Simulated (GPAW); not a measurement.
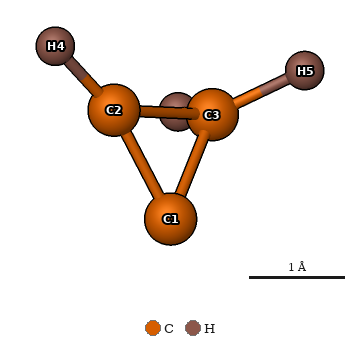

Figure 1. The input geometry (ball-and-stick view, seen at a tilt; atoms are numbered from 1 in the order of the input). Bond lengths as drawn: C–C 1.33 to 1.57 Å and C–H 1.04 to 1.09 Å.

# Run report: C$_{3}$H$_{3}$, property calculation

The run: property calculation of C$_{3}$H$_{3}$, multiplicity 2, SMILES [C]1=CC1. Method and program: r2SCAN/plane waves, UKS, dispersion D4, scalar-relativistic datasets (GPAW 26.7.0).

The atoms were displaced at random from an optimised geometry.

## The input (run.py)
```python
import numpy as np
from ase.calculators.mixing import SumCalculator
from ase.io import read
from ase.units import Debye
from dftd4.ase import DFTD4
from gpaw import GPAW, PW

# Set up the molecule
system = read("C3H3.xyz")
system.set_cell([11.0, 11.0, 11.0])
system.center()
system.pbc = True
system.set_initial_magnetic_moments([0.333333, 0.333333, 0.333333, 0.0, 0.0, 0.0])

# GPAW settings
dft = GPAW(mode={"name": "pw", "ecut": 340},
           xc="MGGA_X_R2SCAN+MGGA_C_R2SCAN",
           occupations={"name": "fermi-dirac", "width": 0.0, "fixmagmom": True},
           eigensolver="etdm-fdpw",
           convergence={"eigenstates": 1e-06},
           maxiter=60,
           symmetry="off",
           txt="C3H3.txt")
system.calc = SumCalculator([DFTD4(method="r2SCAN"), dft])

energy = system.get_potential_energy()
print(f"Energy                  {energy:.5f} eV")
forces = system.get_forces()
print("Forces (eV/Ang)")
for symbol, f in zip(system.symbols, forces):
    print(f'{symbol:2} {f[0]:9.4f} {f[1]:9.4f} {f[2]:9.4f}')
dipole = dft.get_dipole_moment(system) / Debye
print(f"Dipole                  {np.linalg.norm(dipole):.3f} D")
print("Moments:", dft.get_magnetic_moments(system).round(3))
```

## File C3H3.xyz
```
6

C      0.737074    -0.863844     0.386777
C     -0.373420    -0.779719    -0.331877
C      0.275130     0.527127     0.240743
H     -1.195094    -1.091795    -0.892466
H     -0.236415     1.005333     1.078199
H      0.802856     1.176211    -0.426078
```

Hardware: 1 thread of Intel Xeon @ 2.70GHz, 189 GiB of memory available, shared host.

Command:
```bash
OMP_NUM_THREADS=1 python run.py
```

## Output
```
Energy                  -34.10947 eV
Forces (eV/Ang)
C    -2.1597   -0.2888   -1.4072
C     3.2936   -0.1760    2.0465
C    -0.2558   -0.2375    0.6453
H    -1.2050   -0.4178   -0.8324
H    -0.0621    0.2982    0.1084
H     0.3565    0.7470   -0.5827
Dipole                  1.557 D
Moments: [ 0.257  0.016  0.1    0.    -0.002 -0.002]
```

## Summary

- outcome: converged
- energy relative to the program's reference atoms: −34.1095 eV
- dispersion energy: −0.000626 hartree
- largest force: 3.882 eV/Å
- dipole moment: 1.56 D
- wall time: 2 min
- peak memory: 0.51 GiB
